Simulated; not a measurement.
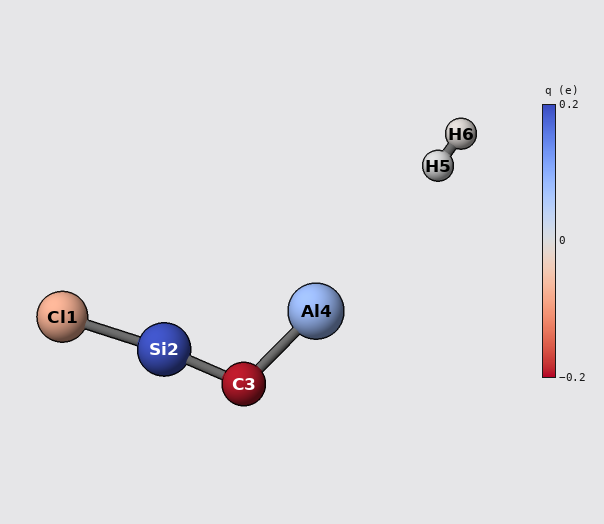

Atoms are coloured by their Mulliken charges. The geometry was computed by an optimisation with PBE0-D4/def2-TZVP. No frequency run is at hand to confirm it as a minimum. Properties computed with RKS PBE0-D4/def2-TZVP.

### Which atom carries the highest charge (most positive or least negative)?

Si2 (0.19 e).

### And the lowest?

C3 (−0.19 e).

Give the Mulliken charges atom by atom.

| atom | value (e) |
| --- | --- |
| Cl1 | −0.07 |
| Si2 | 0.19 |
| C3 | −0.19 |
| Al4 | 0.08 |
| H5 | 0.00 |
| H6 | −0.01 |

Mulliken values depend strongly on the basis set and can even reverse the polarity of a bond.

The PBE0-D4/def2-TZVP run behind this (6 atoms in its input) needed 4.1 min of wall time on 2 threads of Intel Xeon Platinum 8375C. The host was shared, and the program was a development build.
